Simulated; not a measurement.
```sh
dft run in.yaml --threads 2 --pin off --events-out ev --progress --plain --max-ram 4352MiB
```

```yaml
crystal:
  periodic: [false, false, false]
  atoms:
    - {symbol: Si, position_ang: [-0.161194, -0.380242, -0.647069]}
    - {symbol: Br, position_ang: [1.703672, -0.275329, 0.917387]}
    - {symbol: H, position_ang: [-1.223942, -0.492179, 0.459459]}
    - {symbol: H, position_ang: [-0.318535, 1.147751, -0.729787]}
basis:
  gaussian: {orbitals: "def2-TZVPPD.json"}
total_charge: -1
hamiltonian: {xc: pbe0, dispersion: d4}
output: {orbitals: {seedname: orbitals}}
```

Describe the molecule in this file.

Formula BrH2Si(-). Its SMILES string is `[SiH2-]Br`. Among its groups: Si–H bond. The point group is Cs. Coordination: 1 Si trigonal pyramidal.

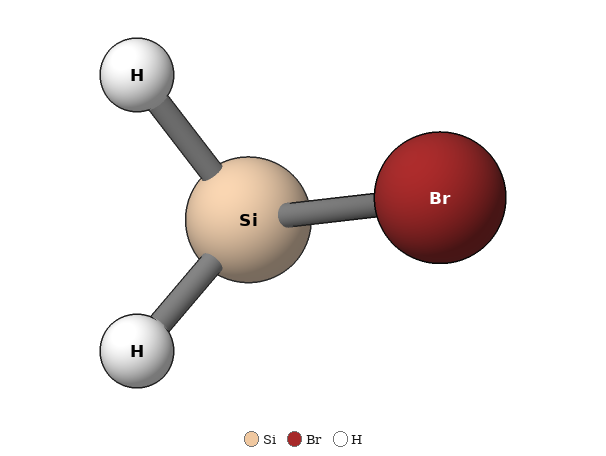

The PBE0-D4/def2-TZVPPD run behind this (4 atoms in its input) took 1.4 s of wall time on 2 threads of Intel Xeon 6975P-C. The host was shared with other jobs. The program was a development build.
